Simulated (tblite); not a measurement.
**Relaxed scan, with input and output: C5H6F2O**

C5H6F2O, computed with GFN2-xTB relaxed scan under a harmonic restraint, gas phase (tblite 0.8.0).

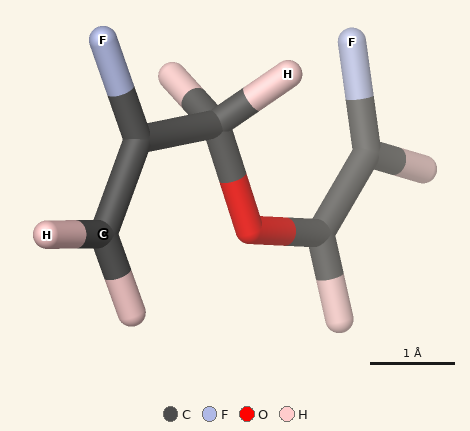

**Figure 1.** The structure (stick view, seen at a tilt). Bond lengths as drawn: C–C 1.32 to 1.50 Å, C–F 1.35 Å, C–H 1.07 to 1.10 Å and C–O 1.35 to 1.41 Å.

**Results in brief**

```tsv
quantity	value
outcome	converged
hardware	1 CPU thread, shared host
wall time	2.6 s
peak memory	0.19 GiB
```

**The input**
```
{"job": {"xc": "GFN2-xTB", "basis": "xTB", "coordinate": [["t", [6, 5, 4, 3], 0.5], ["t", [12, 5, 4, 3], 0.5]], "kind": "drive"}, "charge": 0, "multiplicity": 1}
C     -2.580459    -0.065206     0.143635
C     -1.637070     0.794555    -0.179096
F     -1.953417     2.049765    -0.574247
C     -0.152755     0.584432    -0.176604
O      0.125031    -0.736346     0.242407
C      1.415557    -1.121304     0.310849
C      2.543548    -0.474566     0.048975
F      2.625475     0.808547    -0.374532
H     -3.619453     0.205241     0.101872
H     -2.317775    -1.057046     0.455344
H      0.311985     1.318197     0.497906
H      0.236851     0.767112    -1.188582
H      1.486621    -2.147166     0.642736
H      3.515182    -0.926689     0.152900
```

The first line tells a small driver script what to run in tblite; the rest is the geometry in Å.

Command:
```bash
OMP_NUM_THREADS=1 python <driver script> task.json out
```

**Log**
```
point  coordinate     E/eV
  0    104.700     -740.91568
  1    119.400     -740.86444
  2    134.200     -740.78963
  3    149.300     -740.70472
  4    164.600     -740.63739
  5    180.000     -740.61404
  6    195.300     -740.63646
  7    210.500     -740.68560
  8    225.400     -740.73951
  9    240.300     -740.81743
 10    255.200     -740.85911
 11    270.100     -740.87840
```

Hardware used: one thread of Arm Neoverse V1. The machine was shared with other jobs.
